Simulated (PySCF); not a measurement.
**Si2H6S2O: geometry relaxation**

The run: geometry relaxation of Si2H6S2O, SMILES S[SiH2]O[SiH2]S. Method and program: PBE0-D3(BJ)/def2-SVP geometry optimisation, gas phase (PySCF 2.14.0).

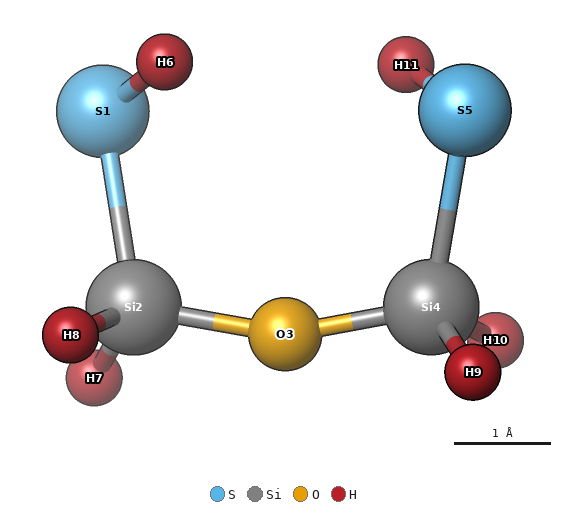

Figure 1. The starting structure (ball-and-stick view, seen on its broad side; atoms are numbered from 1 in the order of the input).

## Input
```
{"job": {"xc": "PBE0", "basis": "def2-SVP", "d3": "d3bj", "grid": 1, "shake": 0.01, "kind": "geom"}, "charge": 0, "multiplicity": 1}
S      2.175780     0.736460     0.956210
Si     1.471320    -0.177260    -0.858350
O     -0.118590    -0.529220    -0.734950
Si    -1.580200    -0.559270    -0.157580
S     -1.840840     0.931040     1.353460
H      1.242170     1.732270     0.975300
H      2.197710    -1.433770    -0.932380
H      1.604880     0.766710    -1.967780
H     -2.485510    -0.148660    -1.217500
H     -1.796830    -1.881680     0.438970
H     -0.831790     0.537550     2.128920
```

The first line tells a small driver script what to run in PySCF; the rest is the geometry in Å.

Command:
```bash
OMP_NUM_THREADS=1 python <driver script> task.json out
```

## Output
```
step   0  E = -1453.24284370  max force = 0.042654
step   1  E = -1453.25129092  max force = 0.012170
step   2  E = -1453.25171181  max force = 0.005511
step   3  E = -1453.25188652  max force = 0.002880
step   4  E = -1453.25200918  max force = 0.003857
step   5  E = -1453.25216541  max force = 0.004894
step   6  E = -1453.25225575  max force = 0.003057
step   7  E = -1453.25232698  max force = 0.001092
step   8  E = -1453.25236120  max force = 0.001139
step   9  E = -1453.25237668  max force = 0.001033
step  10  E = -1453.25238436  max force = 0.000419
optimisation converged
```

## Trajectory as extended XYZ (Å, eV, eV/Å), 11 frames, from step=0 to step=10
```
11
Properties=species:S:1:pos:R:3:forces:R:3 step=0 energy=-39544.75200
S     2.1758    0.7365    0.9562   -0.1558   0.1363   0.0950
Si    1.4713   -0.1773   -0.8583   -0.0242   0.5958   0.7418
O    -0.1186   -0.5292   -0.7349    2.1934  -0.1797  -1.1456
Si   -1.5802   -0.5593   -0.1576   -1.8764   0.1984   1.4214
S    -1.8408    0.9310    1.3535   -0.5130   0.5394  -0.1607
H     1.2422    1.7323    0.9753    0.2276  -0.2226  -0.1323
H     2.1977   -1.4338   -0.9324    0.5118  -0.4303  -0.2534
H     1.6049    0.7667   -1.9678    0.2087   0.1170  -0.4840
H    -2.4855   -0.1487   -1.2175   -0.6798  -0.0099  -0.3749
H    -1.7968   -1.8817    0.4390   -0.2810  -0.4343   0.0054
H    -0.8318    0.5375    2.1289    0.3888  -0.3101   0.2874
11
Properties=species:S:1:pos:R:3:forces:R:3 step=1 energy=-39544.98186
S     2.1648    0.7593    0.9855   -0.0643  -0.0021  -0.0375
Si    1.5029   -0.1679   -0.8339    0.0541   0.0250   0.0778
O    -0.0984   -0.5462   -0.7624   -0.6258  -0.0987   0.0800
Si   -1.6379   -0.5462   -0.1177    0.4940   0.0917  -0.1312
S    -1.8475    0.9647    1.3891    0.1417  -0.0434   0.0366
H     1.3050    1.7958    0.8532    0.0347   0.0262   0.0252
H     2.3217   -1.4012   -0.9544    0.0121  -0.0371   0.0118
H     1.7260    0.7215   -2.0044   -0.0316   0.0385  -0.0032
H    -2.6407   -0.1778   -1.1517    0.0392   0.0065  -0.0269
H    -1.9131   -1.9051    0.4176    0.0418  -0.0198   0.0241
H    -0.8435    0.4780    2.1618   -0.0959   0.0132  -0.0568
11
Properties=species:S:1:pos:R:3:forces:R:3 step=2 energy=-39544.99331
S     2.1185    0.7692    0.9886    0.0012  -0.0115  -0.0068
Si    1.4895   -0.1772   -0.8323    0.0572   0.0714   0.0639
O    -0.1117   -0.5595   -0.7777   -0.2834  -0.1201  -0.0642
Si   -1.6332   -0.5383   -0.1200    0.2422   0.0470  -0.0332
S    -1.7849    0.9686    1.3950   -0.0035   0.0109   0.0045
H     1.2756    1.8173    0.8396    0.0204   0.0023  -0.0003
H     2.3152   -1.4102   -0.9311   -0.0084   0.0038   0.0123
H     1.7175    0.7117   -2.0037   -0.0158   0.0046   0.0042
H    -2.6325   -0.1500   -1.1495    0.0007   0.0035   0.0002
H    -1.9155   -1.8960    0.4178    0.0011   0.0019   0.0173
H    -0.7993    0.4394    2.1560   -0.0116  -0.0137   0.0020
11
Properties=species:S:1:pos:R:3:forces:R:3 step=3 energy=-39544.99807
S     2.0977    0.7565    0.9930    0.0162  -0.0231  -0.0076
Si    1.4768   -0.1801   -0.8354    0.0399   0.0596   0.0546
O    -0.1244   -0.5751   -0.7990    0.0480  -0.0942  -0.1481
Si   -1.6264   -0.5346   -0.1204   -0.0379   0.0277   0.0566
S    -1.7478    0.9819    1.3873   -0.0426   0.0222  -0.0061
H     1.2765    1.8206    0.8424    0.0060   0.0059  -0.0058
H     2.3069   -1.4102   -0.9295   -0.0080   0.0069  -0.0015
H     1.7048    0.7172   -2.0003   -0.0070  -0.0014   0.0077
H    -2.6327   -0.1445   -1.1425   -0.0171  -0.0015   0.0102
H    -1.9125   -1.8844    0.4367   -0.0111   0.0112   0.0108
H    -0.7797    0.4274    2.1504    0.0135  -0.0133   0.0290
11
Properties=species:S:1:pos:R:3:forces:R:3 step=4 energy=-39545.00141
S     2.0972    0.7218    0.9985    0.0048  -0.0197  -0.0001
Si    1.4685   -0.1802   -0.8434    0.0073   0.0274   0.0307
O    -0.1324   -0.5894   -0.8207    0.1983  -0.0525  -0.1477
Si   -1.6202   -0.5344   -0.1192   -0.1772   0.0179   0.0965
S    -1.7364    1.0047    1.3670   -0.0233   0.0168  -0.0125
H     1.2970    1.8041    0.8650    0.0032   0.0033  -0.0094
H     2.3019   -1.4061   -0.9566   -0.0055   0.0070  -0.0113
H     1.6892    0.7395   -1.9917    0.0014   0.0023   0.0074
H    -2.6403   -0.1623   -1.1345   -0.0134  -0.0032   0.0112
H    -1.9015   -1.8719    0.4699   -0.0057   0.0111   0.0057
H    -0.7836    0.4491    2.1483    0.0101  -0.0104   0.0297
11
Properties=species:S:1:pos:R:3:forces:R:3 step=5 energy=-39545.00566
S     2.0976    0.6370    1.0115   -0.0117  -0.0040   0.0222
Si    1.4546   -0.1800   -0.8623   -0.0396  -0.0255  -0.0148
O    -0.1440   -0.6142   -0.8623    0.2516   0.0133  -0.0851
Si   -1.6096   -0.5348   -0.1149   -0.2402   0.0057   0.1103
S    -1.7200    1.0561    1.3188    0.0165   0.0085  -0.0128
H     1.3359    1.7509    0.9176    0.0032  -0.0021  -0.0130
H     2.2950   -1.3937   -1.0309    0.0005   0.0033  -0.0249
H     1.6602    0.7952   -1.9660    0.0119   0.0095   0.0052
H    -2.6604   -0.2080   -1.1145    0.0032  -0.0053   0.0040
H    -1.8724   -1.8441    0.5422    0.0102   0.0045  -0.0035
H    -0.7975    0.5106    2.1435   -0.0055  -0.0079   0.0125
11
Properties=species:S:1:pos:R:3:forces:R:3 step=6 energy=-39545.00812
S     2.0980    0.5565    1.0232   -0.0192   0.0088   0.0320
Si    1.4443   -0.1794   -0.8790   -0.0521  -0.0513  -0.0388
O    -0.1519   -0.6287   -0.8917    0.1572   0.0506  -0.0047
Si   -1.6032   -0.5342   -0.1083   -0.1539  -0.0059   0.0641
S    -1.7106    1.1016    1.2759    0.0331   0.0044  -0.0101
H     1.3667    1.6928    0.9625    0.0053  -0.0035  -0.0118
H     2.2888   -1.3800   -1.1076    0.0026   0.0012  -0.0266
H     1.6388    0.8480   -1.9362    0.0129   0.0117   0.0048
H    -2.6773   -0.2515   -1.0959    0.0106  -0.0064  -0.0038
H    -1.8407   -1.8195    0.6028    0.0160  -0.0010  -0.0040
H    -0.8137    0.5690    2.1370   -0.0126  -0.0087  -0.0011
11
Properties=species:S:1:pos:R:3:forces:R:3 step=7 energy=-39545.01005
S     2.0970    0.4899    1.0328   -0.0122   0.0129   0.0287
Si    1.4372   -0.1788   -0.8924   -0.0381  -0.0471  -0.0358
O    -0.1570   -0.6334   -0.9085    0.0129   0.0562   0.0537
Si   -1.6005   -0.5327   -0.1002   -0.0124  -0.0135  -0.0082
S    -1.7051    1.1377    1.2424    0.0289  -0.0006  -0.0037
H     1.3906    1.6426    0.9927    0.0056  -0.0011  -0.0067
H     2.2820   -1.3671   -1.1776    0.0015   0.0005  -0.0168
H     1.6263    0.8924   -1.9063    0.0062   0.0087   0.0031
H    -2.6892   -0.2886   -1.0811    0.0085  -0.0065  -0.0071
H    -1.8115   -1.8001    0.6496    0.0116  -0.0026   0.0008
H    -0.8307    0.6128    2.1312   -0.0126  -0.0068  -0.0080
11
Properties=species:S:1:pos:R:3:forces:R:3 step=8 energy=-39545.01099
S     2.0974    0.4674    1.0373   -0.0043   0.0039   0.0109
Si    1.4353   -0.1779   -0.8968   -0.0112  -0.0225  -0.0145
O    -0.1583   -0.6293   -0.9087   -0.0581   0.0355   0.0512
Si   -1.6015   -0.5325   -0.0958    0.0586  -0.0133  -0.0420
S    -1.7055    1.1491    1.2320    0.0121  -0.0009   0.0022
H     1.4030    1.6271    0.9986    0.0038   0.0015  -0.0017
H     2.2769   -1.3619   -1.2084    0.0004   0.0005  -0.0038
H     1.6249    0.9104   -1.8926   -0.0008   0.0044   0.0016
H    -2.6920   -0.3051   -1.0782    0.0019  -0.0049  -0.0037
H    -1.7992   -1.7950    0.6654    0.0036  -0.0007   0.0045
H    -0.8419    0.6224    2.1299   -0.0059  -0.0036  -0.0046
11
Properties=species:S:1:pos:R:3:forces:R:3 step=9 energy=-39545.01141
S     2.0988    0.4560    1.0397   -0.0028  -0.0006  -0.0013
Si    1.4336   -0.1761   -0.8988    0.0086  -0.0062  -0.0006
O    -0.1598   -0.6251   -0.9079   -0.0531   0.0194   0.0239
Si   -1.6018   -0.5331   -0.0943    0.0520  -0.0136  -0.0329
S    -1.7074    1.1531    1.2269   -0.0001   0.0027   0.0033
H     1.4139    1.6213    1.0020    0.0023   0.0014   0.0008
H     2.2727   -1.3581   -1.2246   -0.0002   0.0006   0.0021
H     1.6229    0.9214   -1.8847   -0.0035   0.0011   0.0010
H    -2.6934   -0.3166   -1.0779   -0.0016  -0.0032   0.0003
H    -1.7910   -1.7931    0.6735   -0.0016   0.0007   0.0037
H    -0.8492    0.6249    2.1287    0.0000  -0.0023  -0.0003
11
Properties=species:S:1:pos:R:3:forces:R:3 step=10 energy=-39545.01162
S     2.0997    0.4507    1.0409   -0.0017  -0.0013  -0.0047
Si    1.4326   -0.1736   -0.8998    0.0135   0.0002   0.0062
O    -0.1609   -0.6217   -0.9080   -0.0216   0.0098  -0.0036
Si   -1.6015   -0.5346   -0.0943    0.0187  -0.0100  -0.0080
S    -1.7100    1.1533    1.2247   -0.0041   0.0031   0.0022
H     1.4215    1.6199    1.0048    0.0006   0.0006   0.0011
H     2.2702   -1.3548   -1.2323   -0.0001   0.0005   0.0029
H     1.6208    0.9288   -1.8804   -0.0029  -0.0003  -0.0001
H    -2.6946   -0.3250   -1.0777   -0.0021  -0.0020   0.0015
H    -1.7854   -1.7931    0.6773   -0.0023   0.0003   0.0014
H    -0.8531    0.6249    2.1275    0.0018  -0.0009   0.0012
```

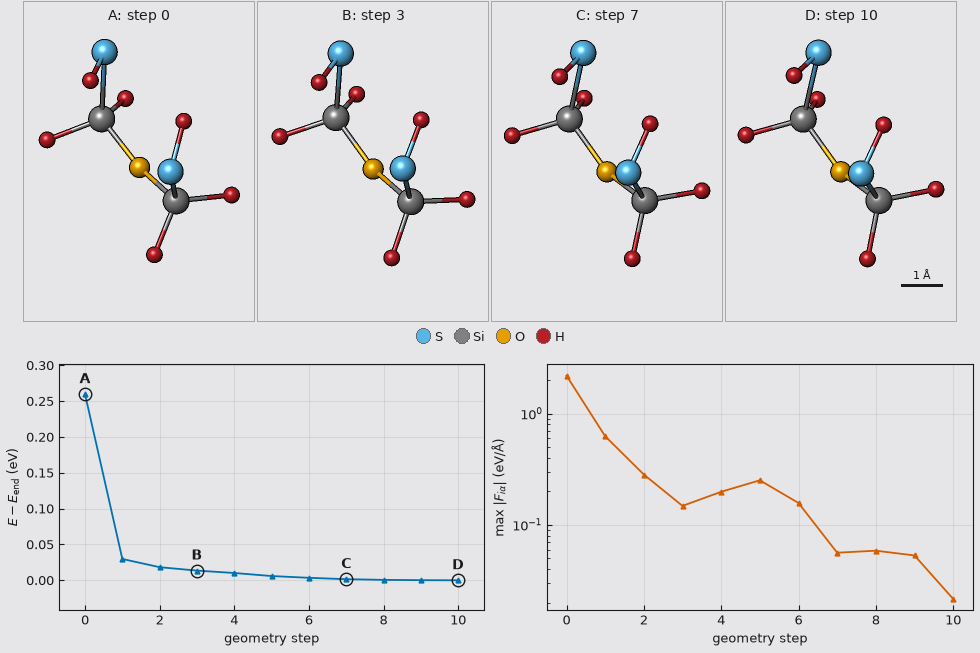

Figure 2. Frames of the relaxation (ball-and-stick view, seen at a tilt) above the curves, on which the letters mark them (steps are counted from 0).

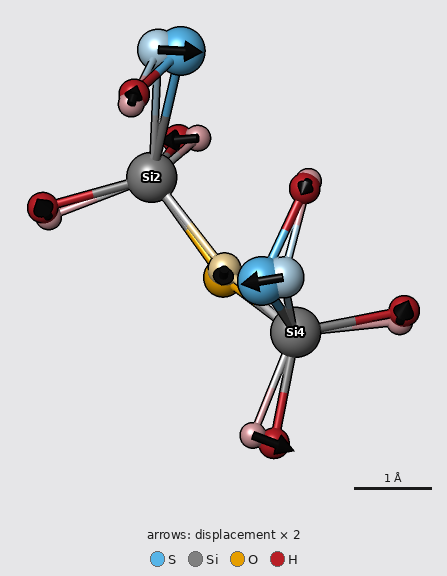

Figure 3. Start (faint) and end (solid) with the displacements as black arrows, magnified 2 times (ball-and-stick view, seen at a tilt). The two geometries are laid on each other by the best rigid fit. After 10 geometry steps the energy has fallen by 0.260 eV. Largest force component: 2.2 eV/Å at the start, 0.022 eV/Å at the end. The largest moves after the best rigid fit, 0.30 Å, are those of S1 and H9. By element the largest moves are S 0.30 Å, H 0.30 Å, O 0.20 Å, Si 0.02 Å. Distances before and after: O3–Si4 1.572 → 1.657 Å, Si2–H7 1.453 → 1.486 Å, Si2–H8 1.463 → 1.487 Å, Si2–O3 1.633 → 1.655 Å. Among the angles that change: Si2–O3–Si4 159.6° → 145.1°, H7–Si2–H8 118.3° → 111.7°, H9–Si4–H10 117.3° → 111.8°. (Atoms are counted from 1 in the order of the input.)

## Summary

| quantity | value |
| --- | --- |
| outcome | converged |
| total energy | −1453.252384 hartree |
| dipole moment | 0.31 D |
| point group | C2 |
| hardware | 1 CPU thread, shared host |
| wall time | 64 s |
| peak memory | 0.49 GiB |

Hardware used: one thread of Arm Neoverse V1. The machine was shared with other jobs.
